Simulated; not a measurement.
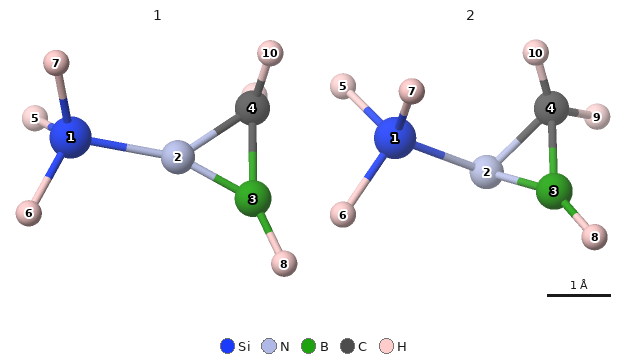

Two geometries of CH6BNSi (coarse preliminary run), drawn at one scale. One is the start of a relaxation, the other its converged end. Style: ball-and-stick. Shown at a tilt.

Theory: RKS PBE-D4/def2-SVP. Settings: force threshold 0.03 eV/Å; at most 200 steps.

Which geometry has the lower energy?

Structure 1 is the relaxed one. The start comes from a force field. H7 moves most after the best rigid fit: 0.86 Å. Largest moves by element: H 0.86 Å, N 0.83 Å, B 0.30 Å, C 0.25 Å, Si 0.19 Å. Near-neighbour distances that change, for instance: Si1–B3 2.689 → 3.076 Å, N2–B3 1.558 → 1.374 Å, Si1–H7 1.436 → 1.506 Å, C4–H10 1.039 → 1.108 Å. Among the angles between lasting bonds that change: Si1–N2–B3 105.9° → 159.9°, Si1–N2–C4 107.2° → 134.9°, B3–C4–H9 107.3° → 121.9°. After 10 accepted moves (11 points after the start) the energy has fallen by 142.0 kJ/mol. Largest force component: 4.3 eV/Å at the start, 0.025 eV/Å at the end. The line search rejected the trial step at point 8 of the run, counted from 0.

A run of the calculation behind this (10 atoms in its input) took 11 s on 2 threads of Intel Xeon 6975P-C. Command: `dft run in.yaml --threads 2 --pin off --events-out ev --progress --plain --max-ram 4352MiB`. The host was shared, and the program was a development build.
